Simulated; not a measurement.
# CBF2NO (SMILES O=C=NB(F)F): PBEsolx+PBEsolc/cc-pwCVTZ (exact exchange 0.5, mp2 os scale 1.2, mp2 share 0.36, mp2 ss scale 0.333)

What is the energy change on altering one bond length of CBF2NO at PBEsolx+PBEsolc/cc-pwCVTZ (exact exchange 0.5, mp2 os scale 1.2, mp2 share 0.36, mp2 ss scale 0.333)? 

Program for the calculation: unnamed code.

## Step 1: The molecule

CBF2NO: 6 atoms, total charge 0, spin state singlet. SMILES: `O=C=NB(F)F`. The coordinates come from a PBE0-D4/def2-TZVP relaxation.

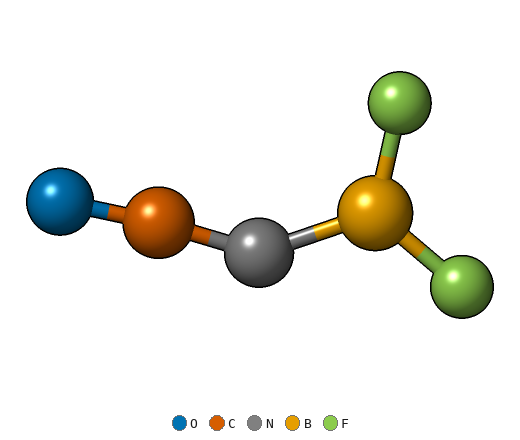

Viewed from a chosen angle; oxygen blue, carbon orange, nitrogen grey, boron amber, fluorine green.

## Step 2: A single-point energy at PBEsolx+PBEsolc/cc-pwCVTZ (exact exchange 0.5, mp2 os scale 1.2, mp2 share 0.36, mp2 ss scale 0.333)

Input file input.yaml:

```yaml
crystal:
  periodic: [false, false, false]
  atoms:
    - symbol: O
      position_ang: [1.072900, -2.030200, 1.224200]
    - symbol: C
      position_ang: [0.602900, -1.239000, 0.523600]
    - symbol: "N"
      position_ang: [0.121500, -0.481700, -0.277900]
    - symbol: B
      position_ang: [-0.413700, 0.817100, -0.445800]
    - symbol: F
      position_ang: [-0.843100, 1.200000, -1.627200]
    - symbol: F
      position_ang: [-0.498300, 1.669900, 0.556800]
basis:
  gaussian:
    orbitals: cc-pwCVTZ.json
hamiltonian:
  xc:
    text: |
      parameter a = 0.5
      parameter c = 0.36
      exchange = (1 - a)*pbesol_x + a*exact_x
      correlation = (1 - c)*pbesol_c + c*(1.2*mp2_os + 0.333*mp2_ss)
correlation:
  frozen_orbitals: {B: 1, C: 1, F: 1, "N": 1, O: 1}
output: {orbitals: {seedname: orbitals}}
```

The basis set cc-pwCVTZ is read from a file made from the Basis Set Exchange's data (not shown).

The run is started by

```bash
dft run input.yaml --threads 1 --pin off --max-ram 2610MiB --events-out events.jsonl --progress --plain --runs-dir runs
```

The log of the run:

```text
Warning: RAYON_NUM_THREADS=1 ignored (pool sized by the plan → 1); use --threads N
Functional definition: unnamed
  parameter a = 0.5
  parameter c = 0.36
  exchange = (1 - a)*pbesol_x + a*exact_x
  correlation = (1 - c)*pbesol_c + c*(1.2*mp2_os + 0.333*mp2_ss)
1578 factors; integrals over basis functions are off by at most 8.8e-4 eV
mean field evaluation 1: about -10645.6988 eV, gradient 5.3e1 eV
mean field evaluation 2: about -10645.9778 eV, gradient 5.3e1 eV
mean field evaluation 4: about -10650.0160 eV, gradient 4.9e0 eV
mean field evaluation 8: about -10650.0725 eV, gradient 9.6e-1 eV
mean field evaluation 16: about -10650.0742 eV, gradient 2.8e-4 eV
mean field -10650.07421333 eV, -391.3830084603 hartree, gradient 3.8e-6 eV, S^2 0.000000; 0 other end points of the search recorded, 0 dependent functions left out
6 core orbitals not correlated: weight in the atoms' cores, before any rotation towards them, 1.000 or more for the frozen orbitals, at most 0.000 for the correlated occupied ones
reference -10650.07422819 eV, -391.3830090064 hartree; 16, 16 occupied and 236, 236 virtual orbitals, 1578 factors
second order -38.82921356 eV of doubles, -0.00000000 eV of singles
Total energy: -10663.56821052 eV, -391.8789037104 hartree
```

Run time: 17 s. Hardware: 1 thread of Arm Neoverse V1, shared host; peak memory 0.57 GiB.

## Step 3: The distorted shape at the same level

Input file input.yaml:

```yaml
crystal:
  periodic: [false, false, false]
  atoms:
    - symbol: O
      position_ang: [1.717000, -2.604550, 2.996299]
    - symbol: C
      position_ang: [1.247000, -1.813350, 2.295699]
    - symbol: "N"
      position_ang: [0.765600, -1.056050, 1.494199]
    - symbol: B
      position_ang: [0.230400, 0.242750, 1.326299]
    - symbol: F
      position_ang: [-0.843100, 1.200000, -1.627200]
    - symbol: F
      position_ang: [0.145800, 1.095550, 2.328899]
basis:
  gaussian:
    orbitals: cc-pwCVTZ.json
hamiltonian:
  xc:
    text: |
      parameter a = 0.5
      parameter c = 0.36
      exchange = (1 - a)*pbesol_x + a*exact_x
      correlation = (1 - c)*pbesol_c + c*(1.2*mp2_os + 0.333*mp2_ss)
correlation:
  frozen_orbitals: {B: 1, C: 1, F: 1, "N": 1, O: 1}
output: {orbitals: {seedname: orbitals}}
```

The basis set cc-pwCVTZ is read from a file made from the Basis Set Exchange's data (not shown).

The run is started by

```bash
dft run input.yaml --threads 1 --pin off --max-ram 2610MiB --events-out events.jsonl --progress --plain --runs-dir runs
```

The log of the run:

```text
Warning: RAYON_NUM_THREADS=1 ignored (pool sized by the plan → 1); use --threads N
Functional definition: unnamed
  parameter a = 0.5
  parameter c = 0.36
  exchange = (1 - a)*pbesol_x + a*exact_x
  correlation = (1 - c)*pbesol_c + c*(1.2*mp2_os + 0.333*mp2_ss)
1576 factors; integrals over basis functions are off by at most 9.0e-4 eV
mean field evaluation 1: about -10632.7599 eV, gradient 6.6e1 eV
mean field evaluation 2: about -10632.9914 eV, gradient 6.6e1 eV
mean field evaluation 4: about -10633.2817 eV, gradient 6.6e1 eV
mean field evaluation 8: about -10641.0891 eV, gradient 1.5e1 eV
mean field evaluation 16: about -10641.5673 eV, gradient 7.8e-3 eV
mean field evaluation 32: about -10508.8900 eV, gradient 1.2e2 eV
mean field -10641.56732754 eV, -391.0703861736 hartree, gradient 4.6e-6 eV, S^2 0.000000; 0 other end points of the search recorded, 0 dependent functions left out; unrestricted orbitals would lower it
6 core orbitals not correlated: weight in the atoms' cores, before any rotation towards them, 1.000 or more for the frozen orbitals, at most 0.000 for the correlated occupied ones
reference -10641.56734283 eV, -391.0703867356 hartree; 16, 16 occupied and 236, 236 virtual orbitals, 1576 factors
second order -42.55752248 eV of doubles, -0.00000000 eV of singles
Total energy: -10656.54525740 eV, -391.6208149437 hartree
```

It took 21 s on 1 thread of Arm Neoverse V1, shared host; peak memory 0.61 GiB.

## Step 4: Results

At PBEsolx+PBEsolc/cc-pwCVTZ (exact exchange 0.5, mp2 os scale 1.2, mp2 share 0.36, mp2 ss scale 0.333):

| quantity | value |
| --- | --- |
| first shape: total energy | -391.87890 Eh |
| first shape: HOMO energy | -10.90 eV |
| first shape: LUMO energy | 0.64 eV |
| first shape: HOMO–LUMO gap | 11.54 eV |
| distorted shape: total energy | -391.62081 Eh |
| distorted shape: HOMO energy | -8.38 eV |
| distorted shape: LUMO energy | -4.49 eV |
| distorted shape: HOMO–LUMO gap | 3.88 eV |
| energy change with the B4–F5 bond stretched from 1.314 to 3.285 Å | 7.023 eV |

One bond (distorted shape) is far stretched, which a spin-restricted single reference describes badly; a broken-symmetry solution may lie lower. With the B4–F5 bond stretched from 1.314 to 3.285 Å the energy rises by 7.02 eV (162 kcal/mol). The first shape isn't relaxed at this level, so the change isn't measured from a minimum. A restricted reference can't describe the breaking bond well at this length. The restricted solution (distorted shape) is unstable to spin breaking: an unrestricted one lies lower.
